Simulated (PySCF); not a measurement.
Atomic calculation, with input and output: Pr

Pr, configuration 1s2 2s2 2p6 3s2 3p6 3d10 4s2 4p6 4d10 4f3 5s2 5p6 6s1 7s1, multiplicity 6. Computed at this level: unrestricted HF, cc-pVDZ-X2C, spin-free X2C-1e, Gaussian nucleus (PySCF).

**The input**
```python
from pyscf import gto, scf, dft, mp, cc
import basis_set_exchange as bse
mol = gto.M(atom="Pr 0 0 0", charge=0, spin=5, symmetry="D2h",
            basis=gto.basis.parse(bse.get_basis("cc-pVDZ-X2C", elements=["Pr"], fmt="nwchem")),
            nucmod="G")
mf = scf.UHF(mol).sfx2c1e()
mf.irrep_nelec = {'Ag': (11, 9), 'B1g': (2, 2), 'B2g': (2, 2), 'B3g': (2, 2), 'B1u': (4, 4), 'B2u': (6, 4), 'B3u': (5, 4)}
mf.kernel()
```

The script is an equivalent of what the driver set up; the driver started from orbitals of its own, so the log can be shorter than this script's would be, and it computed the properties (radii, ⟨L²⟩, response) afterwards. It held the occupations shell by shell, which the script's counts by irreducible representation don't always enforce.

Hardware: 1 CPU thread, shared host.

**Log (extracts)**
```
damping factor = 0
level_shift factor = 0
DIIS = <class 'pyscf.scf.diis.CDIIS'>
diis_start_cycle = 1
diis_space = 10
diis_damp = 0
SCF conv_tol = 1e-09
SCF conv_tol_grad = None
number electrons alpha = 32  beta = 27
cycle= 1 E= -9232.91706131845  delta_E= -0.00302  |g|= 0.0134  |ddm|= 0.0352
cycle= 2 E= -9232.91709814467  delta_E= -3.68e-05  |g|= 0.00208  |ddm|= 0.0216
cycle= 3 E= -9232.91711936664  delta_E= -2.12e-05  |g|= 0.00157  |ddm|= 0.0488
cycle= 4 E= -9232.9171509977  delta_E= -3.16e-05  |g|= 0.00226  |ddm|= 0.048
cycle= 5 E= -9232.91709868134  delta_E= 5.23e-05  |g|= 0.00062  |ddm|= 0.11
cycle= 6 E= -9232.917096828  delta_E= 1.85e-06  |g|= 9.06e-05  |ddm|= 0.024
cycle= 7 E= -9232.91709683958  delta_E= -1.16e-08  |g|= 4.08e-05  |ddm|= 0.000879
cycle= 8 E= -9232.91709683908  delta_E= 4.98e-10  |g|= 1.73e-05  |ddm|= 0.000784
converged SCF energy = -9232.91709683908  <S^2> = 8.7515722  2S+1 = 6.000524
```

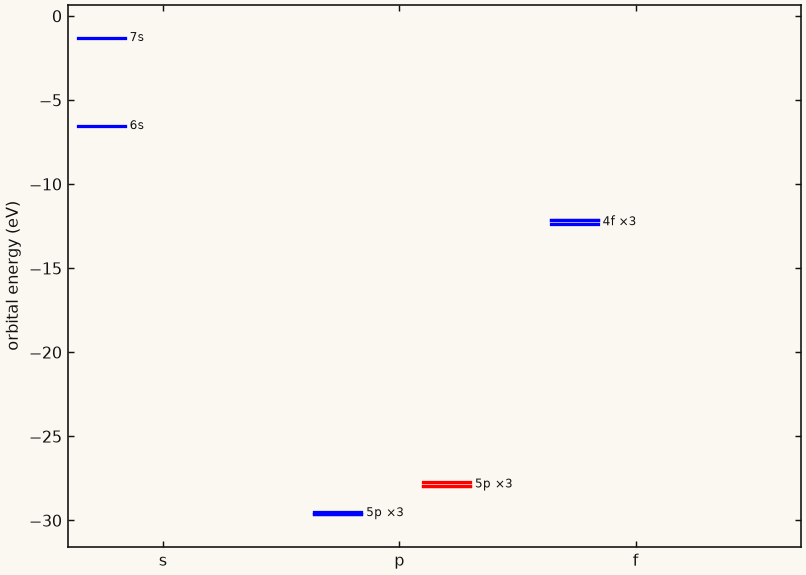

Fig. 1: Orbital energies of the mean field, from the top down to −29.6 eV, by angular momentum, α spin at the left of each column and β at the right; ×n counts the orbitals under one label. The highest filled orbital is 7s α at −1.31 eV, the lowest empty one s β at −0.831 eV.

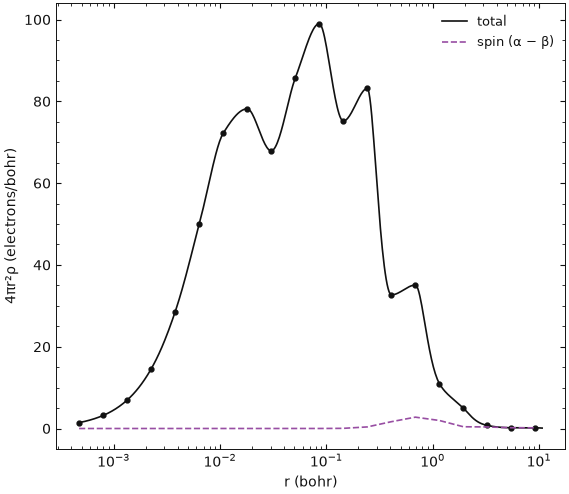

Fig. 2: Spherically averaged radial density 4πr²ρ of the mean field and its spin part; markers are the stored points, which are sparse, and the line is a monotone interpolation between them. The largest stored value is 99.0 electrons/bohr at r = 0.086 bohr. Root-mean-square radii of the shells: 4d 0.786, 4f 1.23, 5s 1.63, 5p 1.90, 6s 4.56, 7s 8.43 bohr.

**Summary**

| quantity | value |
| --- | --- |
| outcome | converged |
| total energy | −9232.9171 hartree |
| ⟨S²⟩ | 8.752 |
| ⟨L²⟩ | 34.02 |
| SCF iterations | 8 |
| CPU time | 0.7 s (integrals apart) |

**Notes**

Radii and densities are those of the two-component orbitals, without the picture-change correction, so the innermost s shells come out slightly too small (about 1 % for 1s near Z = 40, more for heavier atoms). This is not the ground configuration of the species. ⟨L²⟩ departs from that of the intended term, so the determinant mixes terms.
